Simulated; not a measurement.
**Nudged elastic band, with input and output: Al2SiH6S**

System: Al2SiH6S, SMILES [AlH2][S][AlH][SiH3].
Method: RKS PBE0-D4/def2-SVP.

One setting was made poor on purpose. It belongs to a series of runs on one base structure; here: band between the two ends. Figures and captions count atoms from 1; the log counts them from 0 in places.

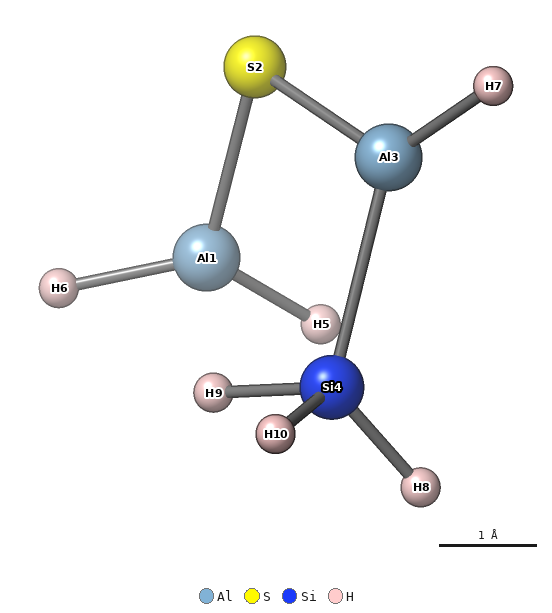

The input geometry (ball-and-stick view, seen at a tilt; atoms are numbered from 1 in the order of the input). Sticks mark near contacts.

Input
```yaml
crystal:
  periodic: [false, false, false]
  atoms:
    - { symbol: Al, position_ang: [-0.991047, 1.098502, -0.949799] }
    - { symbol: S, position_ang: [1.14064, 1.809761, -1.078849] }
    - { symbol: Al, position_ang: [1.858939, -0.017522, -0.184196] }
    - { symbol: Si, position_ang: [-0.061223, -1.037674, 0.967256] }
    - { symbol: H, position_ang: [-1.348219, -0.151412, -1.867329] }
    - { symbol: H, position_ang: [-2.063994, 2.127176, -0.400185] }
    - { symbol: H, position_ang: [3.360028, -0.515376, -0.168423] }
    - { symbol: H, position_ang: [-0.650317, -2.326457, 0.497179] }
    - { symbol: H, position_ang: [-1.173641, 0.001581, 0.724368] }
    - { symbol: H, position_ang: [0.012034, -1.039679, 2.462878] }
basis:
  gaussian: { orbitals: def2-SVP }
hamiltonian:
  xc: pbe0
  dispersion: d4
neb:
  order_check: false
  images: 2
  f_tol: 0.03
  max_iterations: 60
  initial_path: idpp
  climbing: false
  final_atoms:
    - { symbol: Al, position_ang: [-0.9467985, 1.31103137, -0.67865547] }
    - { symbol: S, position_ang: [1.03325398, 1.27372869, -1.74720626] }
    - { symbol: Al, position_ang: [1.83955727, -0.11778766, -0.30889282] }
    - { symbol: Si, position_ang: [-0.08564277, -1.15828828, 0.81494463] }
    - { symbol: H, position_ang: [-0.92456347, 1.96216595, 0.77310255] }
    - { symbol: H, position_ang: [-2.25232927, 1.18889209, -1.56807078] }
    - { symbol: H, position_ang: [3.36757791, -0.4803848, -0.12503619] }
    - { symbol: H, position_ang: [-0.30258183, -2.60846857, 0.51193842] }
    - { symbol: H, position_ang: [-1.27562123, -0.51847492, 0.07260171] }
    - { symbol: H, position_ang: [-0.36965208, -0.90351388, 2.2581742] }
```

Run on 2 threads of Intel Xeon (Sapphire Rapids), 16 GiB of memory available, shared host.

Command:
```bash
dft run input.yaml --threads 2 --pin off --max-ram 3072MiB --backend cpu --events-out ev --progress --plain --runs-dir out
```

Log
```
Engine: dft, x86_64-unknown-linux-gnu
Functional definition: PBE0
  parameter a = 0.25
  parameter kappa = 0.804
  parameter beta = 0.06672455060314922
  exchange = (1 - a)*pbe_x(kappa = kappa, mu = beta*pi^2/3) + a*exact_x
  correlation = pbe_c(beta = beta)
1026 factors; integrals over basis functions are off by at most 3.7e-4 eV
mean field evaluation 1: about -31981.5721 eV, gradient 1.8e1 eV
mean field evaluation 2: about -31981.4590 eV, gradient 1.9e1 eV
mean field evaluation 4: about -31982.6370 eV, gradient 5.1e-1 eV
mean field evaluation 8: about -31982.6387 eV, gradient 6.2e-3 eV
mean field -31982.63873255 eV, -1175.3402948102 hartree, gradient 2.8e-5 eV, S^2 0.000000; 0 other end points of the search recorded, 0 dependent functions left out
the calculation of the forces begins
reference -31982.63876702 eV, -1175.3402960769 hartree; 31, 31 occupied and 71, 71 virtual orbitals, 1026 factors
1026 factors; integrals over basis functions are off by at most 5.2e-4 eV
mean field evaluation 16: about -31981.4566 eV, gradient 1.9e1 eV
mean field -31982.63861381 eV, -1175.3402904465 hartree, gradient 2.8e-5 eV, S^2 0.000000; 0 other end points of the search recorded, 0 dependent functions left out
[... from here on the field's lines of each further geometry are left out, up to the last ...]
NEB iter   1: max|band force component| = 1.058e0 eV/Å  barrier→ = 1.3610 eV  barrier← = 1.3609 eV  Δτ_max = 0.1936 Å  (92 SCF iters)
NEB iter   2: max|band force component| = 5.790e-1 eV/Å  barrier→ = 0.8344 eV  barrier← = 0.8344 eV  Δτ_max = 0.1963 Å  (52 SCF iters)
NEB iter   3: max|band force component| = 6.139e-1 eV/Å  barrier→ = 0.5543 eV  barrier← = 0.5543 eV  Δτ_max = 0.0995 Å  (52 SCF iters)
NEB iter   4: max|band force component| = 4.982e-1 eV/Å  barrier→ = 0.4425 eV  barrier← = 0.4425 eV  Δτ_max = 0.1981 Å  (46 SCF iters)
NEB iter   5: max|band force component| = 2.708e-1 eV/Å  barrier→ = 0.2908 eV  barrier← = 0.2908 eV  Δτ_max = 0.1970 Å  (52 SCF iters)
NEB iter   6: max|band force component| = 2.036e-1 eV/Å  barrier→ = 0.2094 eV  barrier← = 0.2094 eV  Δτ_max = 0.1965 Å  (44 SCF iters)
NEB iter   7: max|band force component| = 1.277e-1 eV/Å  barrier→ = 0.1448 eV  barrier← = 0.1448 eV  Δτ_max = 0.1957 Å  (50 SCF iters)
NEB iter   8: max|band force component| = 1.272e-1 eV/Å  barrier→ = 0.1124 eV  barrier← = 0.1123 eV  Δτ_max = 0.1323 Å  (50 SCF iters)
NEB iter   9: max|band force component| = 7.223e-2 eV/Å  barrier→ = 0.1027 eV  barrier← = 0.1026 eV  Δτ_max = 0.1226 Å  (46 SCF iters)
NEB iter  10: max|band force component| = 1.013e-1 eV/Å  barrier→ = 0.0992 eV  barrier← = 0.0991 eV  Δτ_max = 0.0622 Å  (50 SCF iters)
NEB iter  11: max|band force component| = 5.526e-2 eV/Å  barrier→ = 0.0909 eV  barrier← = 0.0909 eV  Δτ_max = 0.0624 Å  (44 SCF iters)
NEB iter  12: max|band force component| = 9.888e-2 eV/Å  barrier→ = 0.0863 eV  barrier← = 0.0863 eV  Δτ_max = 0.0311 Å  (46 SCF iters)
NEB iter  13: max|band force component| = 3.173e-2 eV/Å  barrier→ = 0.0837 eV  barrier← = 0.0836 eV  Δτ_max = 0.0620 Å  (46 SCF iters)
the calculation of the forces begins
reference -31982.58060490 eV, -1175.3381586584 hartree; 31, 31 occupied and 71, 71 virtual orbitals, 1026 factors
1026 factors; integrals over basis functions are off by at most 5.0e-4 eV
mean field -31982.58036582 eV, -1175.3381498722 hartree, gradient 3.6e-5 eV, S^2 0.000000; 1 other end points of the search recorded, 0 dependent functions left out
the calculation of the forces begins
reference -31982.58040143 eV, -1175.3381511808 hartree; 31, 31 occupied and 71, 71 virtual orbitals, 1026 factors
NEB iter  14: max|band force component| = 2.037e-2 eV/Å  barrier→ = 0.0813 eV  barrier← = 0.0813 eV  Δτ_max = 0.0000 Å  (90 SCF iters)
```

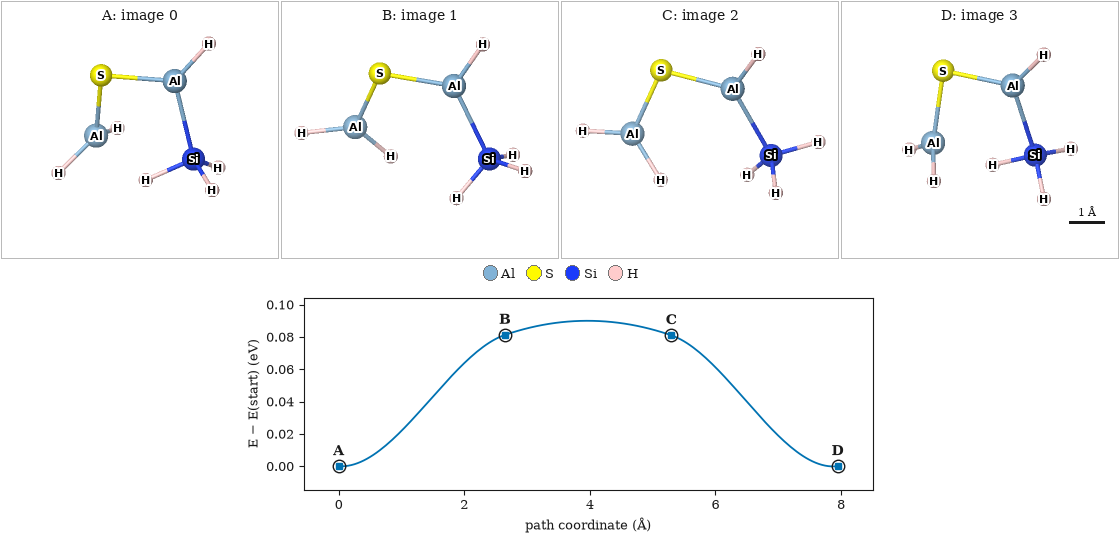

Images of the last band (counted from 0; ball-and-stick, seen at a tilt) above the energy along the path; the line is a cubic interpolation that uses the forces. The highest image is number 1, 0.081 eV above the start and 0.081 eV above the end; start and end have the same energy. The path is 7.94 Å long. The band converged in 14 iterations.

```
Total energy: -31982.80473650 eV, -1175.3463953428 hartree
Atom 0 at    -1.212548     1.679389    -1.244551 Å, force    -0.003394     0.000668     0.002164 eV/Å
Atom 1 at     0.895140     2.084004    -0.812447 Å, force     0.004917    -0.005552     0.001178 eV/Å
Atom 2 at     1.600450     0.198632     0.072196 Å, force    -0.018537     0.021327    -0.003314 eV/Å
Atom 3 at     0.097457    -1.497623     1.016331 Å, force     0.004944     0.002569     0.005031 eV/Å
Atom 4 at    -1.759412     0.193862    -1.144736 Å, force    -0.001242     0.003416    -0.014237 eV/Å
Atom 5 at    -2.097812     2.911942    -1.695886 Å, force     0.007854    -0.014294    -0.002877 eV/Å
Atom 6 at     3.179969     0.046293     0.112269 Å, force     0.000886    -0.003073     0.008641 eV/Å
Atom 7 at    -0.006396    -2.677176     0.097089 Å, force    -0.012809     0.002456    -0.006839 eV/Å
Atom 8 at    -1.285833    -0.999322     1.291714 Å, force     0.007139     0.007580     0.018056 eV/Å
Atom 9 at     0.672186    -1.991100     2.310921 Å, force     0.010241    -0.015096    -0.007802 eV/Å
Dipole moment:    -0.120163    -0.127219     0.003019 e Å
this run last wrote the band of iteration 14 to [file]
```

The last band as extended XYZ (Å, eV, eV/Å)
```
10
Properties=species:S:1:pos:R:3:forces:R:3 image=0 energy=-31982.88598
Al   -0.9910    1.0985   -0.9498    0.0018   0.0042   0.0070
S     1.1406    1.8098   -1.0788   -0.0003  -0.0030  -0.0018
Al    1.8589   -0.0175   -0.1842   -0.0007   0.0027   0.0012
Si   -0.0612   -1.0377    0.9673   -0.0004  -0.0010  -0.0020
H    -1.3482   -0.1514   -1.8673   -0.0003  -0.0002   0.0008
H    -2.0640    2.1272   -0.4002    0.0024  -0.0025  -0.0044
H     3.3600   -0.5154   -0.1684   -0.0038   0.0017  -0.0007
H    -0.6503   -2.3265    0.4972   -0.0005  -0.0006   0.0000
H    -1.1736    0.0016    0.7244    0.0010  -0.0005  -0.0015
H     0.0120   -1.0397    2.4629    0.0008  -0.0009   0.0013
10
Properties=species:S:1:pos:R:3:forces:R:3 image=1 energy=-31982.80470
Al   -1.2125    1.6794   -1.2446   -0.0034   0.0007   0.0022
S     0.8951    2.0840   -0.8124    0.0049  -0.0056   0.0012
Al    1.6004    0.1986    0.0722   -0.0185   0.0213  -0.0033
Si    0.0975   -1.4976    1.0163    0.0049   0.0026   0.0050
H    -1.7594    0.1939   -1.1447   -0.0012   0.0034  -0.0142
H    -2.0978    2.9119   -1.6959    0.0079  -0.0143  -0.0029
H     3.1800    0.0463    0.1123    0.0009  -0.0031   0.0086
H    -0.0064   -2.6772    0.0971   -0.0128   0.0025  -0.0068
H    -1.2858   -0.9993    1.2917    0.0071   0.0076   0.0181
H     0.6722   -1.9911    2.3109    0.0102  -0.0151  -0.0078
10
Properties=species:S:1:pos:R:3:forces:R:3 image=2 energy=-31982.80494
Al   -1.2844    1.9516   -0.6105   -0.0035  -0.0007  -0.0032
S     0.8930    2.0954   -0.7866    0.0044  -0.0050   0.0043
Al    1.5965    0.2149    0.1098   -0.0156   0.0158  -0.0170
Si    0.1663   -1.7579    0.4102    0.0057  -0.0018  -0.0039
H    -1.9220    0.8082    0.2850   -0.0037   0.0121   0.0073
H    -2.1358    3.0537   -1.3636    0.0061  -0.0070   0.0138
H     3.1369    0.2101    0.4931    0.0021  -0.0084  -0.0031
H     0.9355   -2.9829    0.0134    0.0079  -0.0036   0.0178
H    -1.0909   -1.7265   -0.3998    0.0104  -0.0071  -0.0162
H    -0.2120   -1.9176    1.8519   -0.0139   0.0059   0.0002
10
Properties=species:S:1:pos:R:3:forces:R:3 image=3 energy=-31982.88596
Al   -0.8055    1.5405   -0.2327   -0.0066   0.0121   0.0029
S     1.0173    1.5153   -1.5521    0.0064  -0.0037  -0.0023
Al    1.7566   -0.2641   -0.5814   -0.0021   0.0064  -0.0039
Si   -0.1691   -1.2977    0.5480    0.0035  -0.0024   0.0013
H    -0.5264    1.8227    1.3082    0.0025  -0.0046   0.0006
H    -2.2038    1.7920   -0.9339    0.0004  -0.0006  -0.0038
H     3.2231   -0.8434   -0.6988    0.0008  -0.0007   0.0006
H    -0.6345   -2.5977   -0.0309   -0.0003  -0.0036   0.0003
H    -1.3227   -0.3605    0.1391   -0.0034  -0.0012   0.0024
H    -0.2517   -1.3582    2.0373   -0.0012  -0.0017   0.0021
```

Key numbers

```json
{"quantity": "outcome", "value": "converged"}
{"quantity": "highest image above the start", "value": "0.081 eV"}
{"quantity": "highest image above the end", "value": "0.081 eV"}
{"quantity": "wall time", "value": "50 s (CPU time 95 s)"}
{"quantity": "peak memory", "value": "0.24 GiB"}
```

A deliberately poor setting: few images. Whether the highest image is a saddle point, and of what order, was not checked.
